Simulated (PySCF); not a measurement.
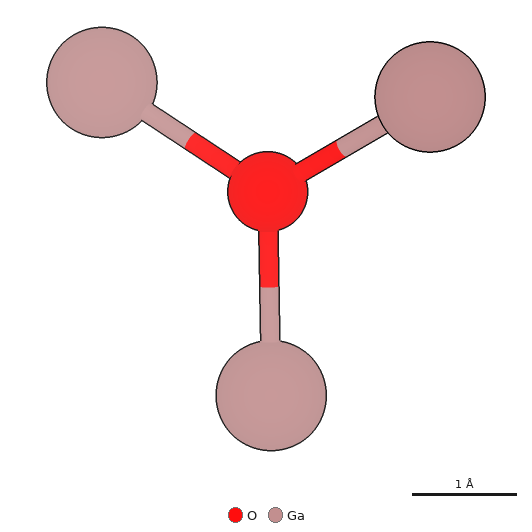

Ball-and-stick drawing of a structure.

The species has charge +1 and is a spin singlet. The geometry was computed by an optimisation with PBE0/def2-SVP.

Identify the structure.

The species is Ga3O(+). The point group is D3h. All atoms lie on one plane. Coordination: 1 O trigonal planar.

More results for the same structure follow; atom numbers are the same in all pictures, views and colours differ.

Geometry

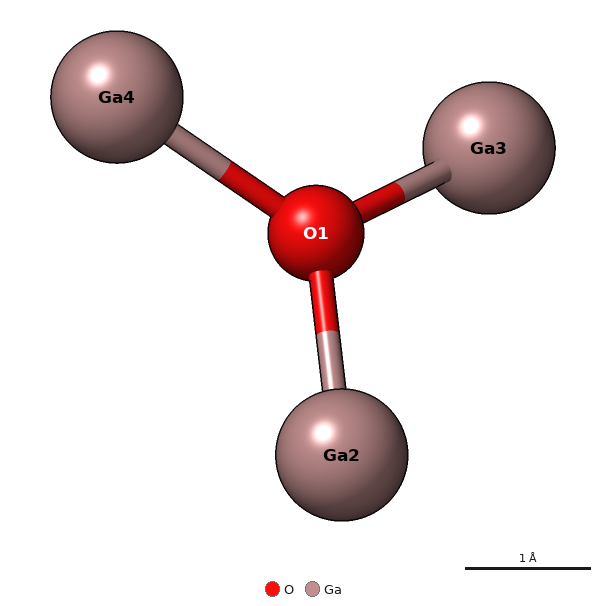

Numbered structure.

Which atoms are bonded, and how long are the bonds?

```
  bond  length (Å)
O1–Ga2       1.981
O1–Ga3       1.981
O1–Ga4       1.981
```

Vibrations

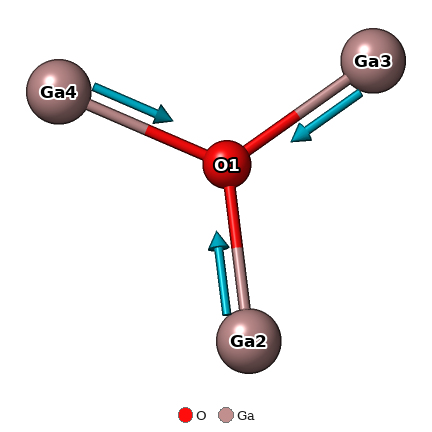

The arrows show one normal mode. Harmonic vibrations computed with RKS-based PBE0, O def2-SVP, Ga def2-SVP; non-relativistic; density fitting (PySCF 2.14.0) at a stationary point of the same level.

**What kind of motion is it?**

Mostly in-phase stretching of 3 Ga–O bonds.

**Estimate its harmonic wavenumber.**

229 cm⁻¹, symmetry a1' in D3h, infrared intensity 0.0 km/mol; it is mode 4 of 6 counted from the lowest.

Thermal motion

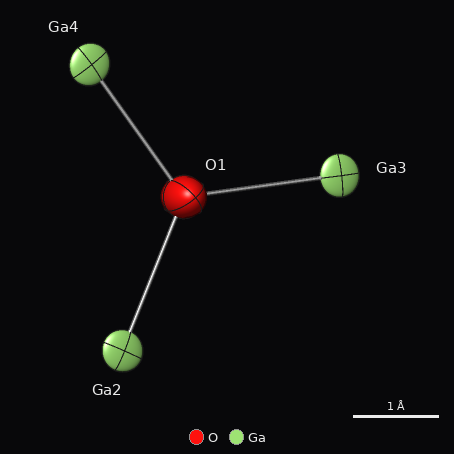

Displacement ellipsoids at the 50 % level, enlarged 2 times, from the internal vibrations of the free molecule (harmonic, no overall translation or rotation; no half-axis is drawn under 0.075 Å). Vibrations computed with RKS-based PBE0, O def2-SVP, Ga def2-SVP; non-relativistic; density fitting (PySCF 2.14.0). Temperature: 400 K.

Give the displacement parameters, one line for each set of equivalent atoms.

```csv
atom,U_eq (Å²),rms amplitudes (Å)
O1,0.0105,"0.083, 0.083, 0.133"
"Ga2, Ga3, Ga4",0.0046,"0.010, 0.081, 0.084"
```

Charges

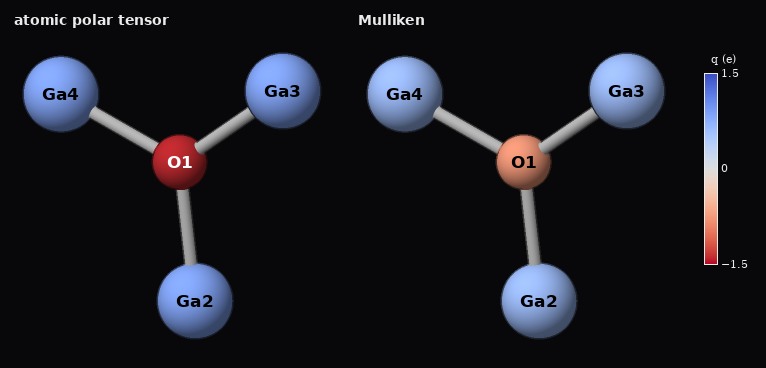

Atomic charges of one calculation by 2 schemes, on one colour scale. Level of theory: PBE0/def2-SVP (PySCF 2.14.0).

**Which scheme gives the most polar picture (largest mean size of the charges)?**

The atomic polar tensor charges are the largest in size here.

List the charges (e), one line for each set of equivalent atoms.

| atom | atomic polar tensor | Mulliken |
| --- | --- | --- |
| O1 | −1.39 | −0.75 |
| Ga2, Ga3, Ga4 | 0.80 | 0.58 |

Mulliken values depend strongly on the basis set and can even reverse the polarity of a bond.

Run time: the PySCF run behind this (4 atoms in its input) took 57 s of wall time on 4 threads (processor not recorded).
